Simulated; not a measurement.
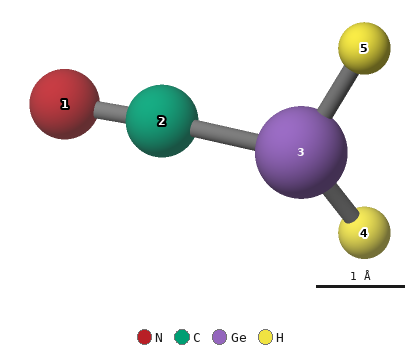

The input geometry (ball-and-stick view, seen at a tilt; atoms are numbered from 1 in the order of the input). Sticks mark near contacts. Bond lengths as drawn: C–Ge 1.78 Å, C–N 1.19 Å and Ge–H 1.43 Å.

CH2GeN (charge +1): single-point calculation

System: CH2GeN, charge +1.
Method: HF/STO-3G, UHF.

The geometry was optimised with HF/STO-3G.

## Input file
```yaml
basis:
  gaussian:
    orbitals: STO-3G
crystal:
  periodic: [false, false, false]
  atoms:
    - {symbol: N, position_ang: [1.576346, -1.017564, 1.257341]}
    - {symbol: C, position_ang: [0.777385, -0.498589, 0.538354]}
    - {symbol: Ge, position_ang: [-0.312735, 0.231629, -0.661408]}
    - {symbol: H, position_ang: [-1.575415, -0.432641, -0.692765]}
    - {symbol: H, position_ang: [-0.415582, 1.643764, -0.482821]}
total_charge: 1
magnetization:
  spin_polarized: true
hamiltonian:
  xc: hf
```

Hardware: 1 thread of Arm Neoverse N1, 112 GiB of memory available, shared host.

Launch command:
```bash
dft run in.yaml --threads 1 --pin off --max-ram 3480MiB --events-out events.jsonl --progress --plain --runs-dir runs
```

## What the program printed
```
Functional definition: HF
  name "HF"
  exchange = exact_x
  correlation = 0
339 factors; integrals over basis functions are off by at most 2.9e-5 eV
mean field evaluation 1: about -58330.0486 eV, gradient 2.7e1 eV
mean field evaluation 2: about -58330.0530 eV, gradient 2.7e1 eV
mean field evaluation 4: about -58334.9970 eV, gradient 1.9e0 eV
mean field evaluation 8: about -58335.0565 eV, gradient 1.1e-3 eV
mean field evaluation 16: about -58335.1724 eV, gradient 3.3e-3 eV
mean field evaluation 32: about -58335.0440 eV, gradient 7.3e-1 eV
mean field -58335.16751809 eV, -2143.7778652932 hartree, gradient 1.9e-5 eV, S^2 0.419205; 3 other end points of the search recorded, 0 dependent functions left out
reference -58335.16751809 eV, -2143.7778652932 hartree; 23, 23 occupied and 7, 7 virtual orbitals, 339 factors
Total energy: -58335.16751809 eV, -2143.7778652932 hartree
```

## Summary

```csv
quantity,value
outcome,converged
total energy,−2143.777865 hartree
basis functions,30
⟨S²⟩,0.419
SCF solution under orbital rotations,stable
wall time,0.87 s
peak memory,0.081 GiB
```

## Remarks

⟨S²⟩ is 0.42 against 0.00 for a pure state: the solution is spin-contaminated.
